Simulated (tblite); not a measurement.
## Geometry relaxation, with input and output: C5H14SSi2 (part 1 of 2)

- system: C5H14SSi2, SMILES C=C[Si@H](C)S[SiH](C)C
- method: GFN2-xTB geometry optimisation, gas phase (tblite 0.8.0)

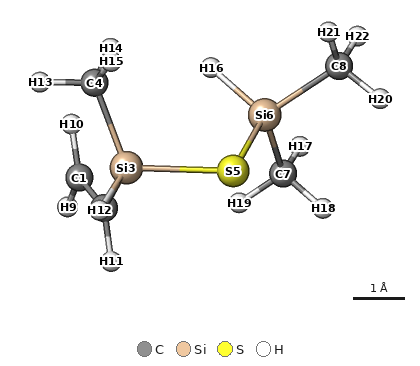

The structure as given in the input (ball-and-stick view, seen at an oblique angle; atoms are numbered from 1 in the order of the input). Bond lengths as drawn: C–C 1.34 Å, C–H 1.08 to 1.10 Å, C–Si 1.83 to 1.85 Å, H–Si 1.48 Å and S–Si 2.15 Å.

**Key numbers**

```json
{"quantity": "outcome", "value": "converged"}
{"quantity": "total energy", "value": "−667.8246 eV"}
{"quantity": "hardware", "value": "1 CPU thread, shared host"}
{"quantity": "wall time", "value": "2.6 s"}
{"quantity": "peak memory", "value": "0.22 GiB"}
```

**Input file**
```
{"job": {"xc": "GFN2-xTB", "basis": "xTB", "kind": "relax"}, "charge": 0, "multiplicity": 1}
C      2.206900     1.265000    -1.373600
C      1.457900     1.827900    -0.410300
Si     0.995300     1.066600     1.203200
C      1.954900    -0.417600     1.664200
S     -1.114900     0.661800     1.208200
Si    -1.259100    -0.702500    -0.447900
C     -1.692800     0.243600    -1.979300
C     -2.547200    -1.952800    -0.028200
H      2.421500     1.819900    -2.280300
H      2.599500     0.260800    -1.300000
H      1.085500     2.832800    -0.530000
H      1.194200     2.098400     2.244000
H      3.010500    -0.178100     1.804500
H      1.895700    -1.220100     0.920800
H      1.603300    -0.830700     2.626000
H      0.035600    -1.404800    -0.617500
H     -1.786900    -0.429400    -2.830000
H     -2.649200     0.758100    -1.859300
H     -0.934300     0.989700    -2.219300
H     -3.522900    -1.483500     0.131000
H     -2.299800    -2.502600     0.881500
H     -2.664200    -2.682700    -0.840900
```

The first line tells a small driver script what to run in tblite; the rest is the geometry in Å.

Launched with:
```bash
OMP_NUM_THREADS=1 python <driver script> task.json out
```

**Output**
```
step      E/eV     max force
  0    -667.58315    2.024
  1    -667.68975    1.220
  2    -667.70963    0.533
  3    -667.72174    0.302
  4    -667.74648    0.322
  5    -667.75349    0.242
  6    -667.76010    0.219
  7    -667.76400    0.178
  8    -667.76819    0.160
  9    -667.77123    0.112
 10    -667.77339    0.087
 11    -667.77500    0.091
 12    -667.77671    0.112
 13    -667.77820    0.087
 14    -667.77929    0.062
 15    -667.78016    0.065
 16    -667.78104    0.084
 17    -667.78188    0.068
 18    -667.78252    0.046
 19    -667.78298    0.051
 20    -667.78339    0.055
 21    -667.78382    0.056
 22    -667.78422    0.055
 23    -667.78461    0.050
 24    -667.78510    0.056
 25    -667.78576    0.069
 26    -667.78651    0.075
 27    -667.78708    0.043
 28    -667.78741    0.040
 29    -667.78741    0.040
 30    -667.78756    0.032
 31    -667.78813    0.049
 32    -667.78826    0.045
 33    -667.78845    0.064
 34    -667.78880    0.051
 35    -667.78896    0.036
 36    -667.78922    0.031
 37    -667.78939    0.037
 38    -667.78959    0.036
 39    -667.78979    0.032
 40    -667.78999    0.032
 41    -667.79019    0.026
 42    -667.79037    0.026
 43    -667.79057    0.031
 44    -667.79078    0.036
 45    -667.79097    0.034
 46    -667.79117    0.032
 47    -667.79140    0.031
 48    -667.79169    0.044
 49    -667.79204    0.048
 50    -667.79237    0.053
 51    -667.79267    0.046
 52    -667.79297    0.056
 53    -667.79331    0.070
 54    -667.79369    0.066
 55    -667.79406    0.055
 56    -667.79445    0.055
 57    -667.79497    0.071
 58    -667.79564    0.082
 59    -667.79626    0.066
 60    -667.79664    0.035
 61    -667.79685    0.033
 62    -667.79705    0.044
 63    -667.79731    0.053
 64    -667.79758    0.042
 65    -667.79777    0.031
 66    -667.79791    0.029
 67    -667.79806    0.039
 68    -667.79827    0.052
 69    -667.79850    0.044
 70    -667.79870    0.033
 71    -667.79884    0.029
 72    -667.79900    0.038
 73    -667.79924    0.051
 74    -667.79951    0.044
 75    -667.79973    0.032
 76    -667.79989    0.027
 77    -667.80004    0.036
 78    -667.80026    0.045
 79    -667.80059    0.041
 80    -667.80103    0.047
 81    -667.80148    0.040
 82    -667.80189    0.047
 83    -667.80220    0.045
 84    -667.80241    0.045
 85    -667.80265    0.034
 86    -667.80291    0.036
 87    -667.80312    0.037
 88    -667.80331    0.035
 89    -667.80346    0.026
 90    -667.80358    0.024
 91    -667.80368    0.023
 92    -667.80375    0.020
 93    -667.80381    0.016
 94    -667.80387    0.015
 95    -667.80393    0.021
 96    -667.80399    0.019
 97    -667.80403    0.015
 98    -667.80407    0.015
 99    -667.80410    0.015
100    -667.80416    0.017
101    -667.80421    0.018
102    -667.80425    0.014
103    -667.80429    0.017
104    -667.80433    0.019
105    -667.80438    0.019
106    -667.80445    0.022
107    -667.80451    0.017
108    -667.80456    0.017
109    -667.80462    0.016
110    -667.80469    0.023
111    -667.80477    0.023
112    -667.80484    0.023
113    -667.80489    0.017
114    -667.80492    0.010
115    -667.80494    0.008
116    -667.80495    0.008
117    -667.80497    0.008
118    -667.80498    0.008
119    -667.80499    0.007
120    -667.80501    0.009
121    -667.80502    0.011
122    -667.80504    0.014
123    -667.80505    0.011
124    -667.80507    0.012
125    -667.80509    0.017
126    -667.80511    0.018
127    -667.80515    0.023
128    -667.80520    0.022
129    -667.80525    0.017
130    -667.80530    0.020
131    -667.80535    0.019
132    -667.80540    0.024
133    -667.80545    0.017
134    -667.80549    0.013
135    -667.80552    0.016
136    -667.80558    0.029
137    -667.80565    0.034
138    -667.80571    0.024
139    -667.80577    0.018
140    -667.80582    0.019
141    -667.80588    0.032
142    -667.80598    0.044
143    -667.80609    0.039
144    -667.80617    0.024
145    -667.80623    0.017
146    -667.80629    0.026
147    -667.80638    0.032
148    -667.80648    0.027
149    -667.80659    0.035
150    -667.80676    0.042
151    -667.80708    0.046
152    -667.80759    0.060
153    -667.80801    0.068
154    -667.80775    0.099
155    -667.80854    0.035
156    -667.80871    0.036
157    -667.80910    0.046
158    -667.80935    0.055
159    -667.80979    0.051
160    -667.81009    0.029
161    -667.81028    0.030
162    -667.81048    0.031
163    -667.81069    0.031
164    -667.81090    0.026
165    -667.81106    0.024
166    -667.81123    0.035
167    -667.81138    0.035
168    -667.81158    0.073
169    -667.81182    0.057
170    -667.81231    0.044
171    -667.81251    0.043
172    -667.81287    0.042
173    -667.81314    0.037
174    -667.81344    0.050
175    -667.81368    0.061
176    -667.81394    0.043
177    -667.81413    0.027
178    -667.81431    0.023
179    -667.81444    0.032
180    -667.81463    0.030
181    -667.81481    0.023
182    -667.81498    0.024
183    -667.81511    0.026
184    -667.81527    0.029
185    -667.81544    0.031
186    -667.81561    0.025
187    -667.81573    0.021
188    -667.81582    0.024
189    -667.81593    0.027
190    -667.81608    0.029
191    -667.81624    0.027
192    -667.81638    0.026
193    -667.81653    0.031
194    -667.81672    0.029
195    -667.81697    0.040
196    -667.81725    0.044
197    -667.81752    0.054
198    -667.81781    0.045
199    -667.81813    0.040
200    -667.81863    0.044
201    -667.81906    0.047
202    -667.81954    0.063
203    -667.81987    0.064
204    -667.82035    0.046
205    -667.82065    0.056
206    -667.82102    0.036
207    -667.82123    0.030
208    -667.82151    0.034
209    -667.82170    0.033
210    -667.82191    0.030
211    -667.82203    0.022
212    -667.82211    0.018
213    -667.82221    0.020
214    -667.82233    0.025
215    -667.82248    0.026
216    -667.82260    0.021
217    -667.82268    0.016
218    -667.82273    0.015
219    -667.82277    0.013
220    -667.82280    0.013
221    -667.82284    0.012
222    -667.82287    0.013
223    -667.82289    0.012
224    -667.82292    0.012
225    -667.82295    0.013
226    -667.82298    0.015
227    -667.82301    0.015
228    -667.82303    0.010
229    -667.82306    0.011
230    -667.82309    0.018
231    -667.82314    0.022
232    -667.82320    0.020
233    -667.82329    0.025
234    -667.82338    0.026
235    -667.82346    0.021
236    -667.82354    0.021
237    -667.82360    0.019
238    -667.82366    0.015
239    -667.82372    0.020
240    -667.82378    0.024
241    -667.82383    0.020
242    -667.82388    0.015
243    -667.82392    0.012
244    -667.82395    0.012
245    -667.82398    0.010
246    -667.82399    0.009
247    -667.82401    0.011
248    -667.82403    0.012
249    -667.82405    0.010
250    -667.82406    0.006
251    -667.82407    0.006
252    -667.82407    0.006
253    -667.82408    0.009
254    -667.82409    0.009
255    -667.82410    0.008
256    -667.82411    0.008
257    -667.82413    0.009
258    -667.82414    0.013
259    -667.82416    0.013
260    -667.82417    0.008
261    -667.82418    0.007
262    -667.82419    0.007
263    -667.82420    0.010
264    -667.82422    0.012
265    -667.82423    0.011
266    -667.82425    0.007
267    -667.82426    0.009
268    -667.82428    0.010
269    -667.82429    0.008
270    -667.82431    0.008
271    -667.82432    0.007
272    -667.82434    0.008
273    -667.82436    0.009
274    -667.82437    0.012
275    -667.82440    0.012
276    -667.82443    0.013
277    -667.82445    0.015
278    -667.82447    0.012
279    -667.82449    0.010
280    -667.82451    0.009
281    -667.82452    0.007
282    -667.82453    0.007
283    -667.82454    0.008
284    -667.82454    0.007
285    -667.82456    0.006
286    -667.82456    0.007
287    -667.82457    0.005
288    -667.82458    0.006
289    -667.82458    0.006
290    -667.82459    0.008
291    -667.82459    0.006
292    -667.82460    0.004
293    -667.82460    0.005
294    -667.82460    0.005
295    -667.82461    0.005
296    -667.82461    0.003
```

**Trajectory as extended XYZ (Å, eV, eV/Å), 12 frames, from step=0 to step=296**
```
22
Properties=species:S:1:pos:R:3:forces:R:3 step=0 energy=-667.58315
C     2.2069    1.2650   -1.3736   -0.7080   0.7420   0.5250
C     1.4579    1.8279   -0.4103    0.8800  -0.4070  -1.2180
Si    0.9953    1.0666    1.2032   -0.6930   1.2450   0.6730
C     1.9549   -0.4176    1.6642    0.8950  -1.6710   0.7090
S    -1.1149    0.6618    1.2082   -0.1060   0.0720   0.1960
Si   -1.2591   -0.7025   -0.4479    1.1220  -0.0590   0.3640
C    -1.6928    0.2436   -1.9793   -0.2600   0.5120  -0.8330
C    -2.5472   -1.9528   -0.0282   -1.0300  -0.9580   0.1500
H     2.4215    1.8199   -2.2803    0.0760  -0.2380   0.0670
H     2.5995    0.2608   -1.3000   -0.0550   0.1940   0.0260
H     1.0855    2.8328   -0.5300    0.0410   0.1400  -0.2970
H     1.1942    2.0984    2.2440   -0.1900  -0.1330  -0.1130
H     3.0105   -0.1781    1.8045   -0.1310  -0.0480  -0.0790
H     1.8957   -1.2201    0.9208    0.0200   0.1690   0.2340
H     1.6033   -0.8307    2.6260    0.1200   0.1210  -0.4770
H     0.0356   -1.4048   -0.6175   -0.1520   0.1290  -0.0010
H    -1.7869   -0.4294   -2.8300    0.0120   0.1220   0.0080
H    -2.6492    0.7581   -1.8593    0.1770  -0.0160  -0.0640
H    -0.9343    0.9897   -2.2193   -0.1440  -0.0660  -0.0210
H    -3.5229   -1.4835    0.1310    0.1910  -0.1340  -0.0050
H    -2.2998   -2.5026    0.8815   -0.0800   0.0620  -0.1560
H    -2.6642   -2.6827   -0.8409    0.0150   0.2210   0.3130
22
Properties=species:S:1:pos:R:3:forces:R:3 step=26 energy=-667.78651
C     2.1977    1.2762   -1.3548   -0.0100   0.0120   0.0270
C     1.4946    1.8768   -0.4055    0.0230  -0.0260  -0.0330
Si    1.0266    1.1295    1.2620    0.0110   0.0270  -0.0170
C     2.0259   -0.4268    1.6867    0.0000   0.0490   0.0010
S    -1.0737    0.6088    1.2172   -0.0290  -0.0090   0.0030
Si   -1.2637   -0.7376   -0.4705    0.0430  -0.0590   0.0150
C    -1.6995    0.2626   -2.0212    0.0060  -0.0160   0.0190
C    -2.6081   -1.9948   -0.0164    0.0210   0.0320  -0.0070
H     2.3943    1.7388   -2.3109    0.0150   0.0100   0.0170
H     2.6206    0.2925   -1.2231   -0.0340   0.0140   0.0220
H     1.1085    2.8701   -0.6078   -0.0100  -0.0300   0.0000
H     1.0810    2.1415    2.3181   -0.0050  -0.0470  -0.0380
H     3.0797   -0.2005    1.8036    0.0390   0.0130   0.0020
H     1.9303   -1.1921    0.9223   -0.0030   0.0030  -0.0100
H     1.6689   -0.8513    2.6196    0.0130  -0.0290   0.0290
H     0.0216   -1.4231   -0.6691   -0.0320   0.0170   0.0100
H    -1.7997   -0.3843   -2.8861   -0.0030  -0.0100  -0.0260
H    -2.6366    0.7955   -1.8934   -0.0140   0.0280   0.0040
H    -0.9277    0.9947   -2.2382    0.0040   0.0240  -0.0180
H    -3.5611   -1.5040    0.1569   -0.0060  -0.0020   0.0070
H    -2.3471   -2.5327    0.8902   -0.0180  -0.0010  -0.0150
H    -2.7430   -2.7206   -0.8125   -0.0110   0.0020   0.0110
22
Properties=species:S:1:pos:R:3:forces:R:3 step=53 energy=-667.79331
C     2.2116    1.2614   -1.3320    0.0090   0.0070  -0.0090
C     1.4663    1.8512   -0.4097   -0.0030   0.0070   0.0040
Si    0.9930    1.1054    1.2569    0.0520   0.0410  -0.0220
C     2.0763   -0.3921    1.6826    0.0100   0.0040   0.0060
S    -1.0915    0.5408    1.2413    0.0010  -0.0080  -0.0110
Si   -1.2684   -0.7660   -0.4784   -0.0210  -0.0070   0.0270
C    -1.6934    0.2628   -2.0144    0.0020  -0.0080   0.0020
C    -2.6489   -1.9856   -0.0365   -0.0030   0.0000  -0.0070
H     2.4371    1.7284   -2.2801    0.0020  -0.0160   0.0210
H     2.6420    0.2832   -1.1820   -0.0290   0.0350   0.0020
H     1.0720    2.8391   -0.6225   -0.0080  -0.0380  -0.0110
H     1.0308    2.1245    2.3014   -0.0070   0.0160   0.0220
H     3.1175   -0.0987    1.7686    0.0180  -0.0090  -0.0010
H     2.0089   -1.1701    0.9274   -0.0040  -0.0010   0.0080
H     1.7737   -0.8277    2.6300   -0.0020  -0.0080   0.0010
H     0.0111   -1.4586   -0.6684   -0.0090  -0.0110  -0.0030
H    -1.8240   -0.3757   -2.8824    0.0020   0.0090  -0.0170
H    -2.6154    0.8189   -1.8687    0.0070   0.0070   0.0030
H    -0.9080    0.9784   -2.2400    0.0010  -0.0010  -0.0020
H    -3.5805   -1.4607    0.1564    0.0060  -0.0150  -0.0030
H    -2.4004   -2.5467    0.8598   -0.0150  -0.0040  -0.0250
H    -2.8205   -2.6927   -0.8423   -0.0090   0.0000   0.0150
```

Hardware used: one thread of Arm Neoverse V2. The machine was shared with other jobs.
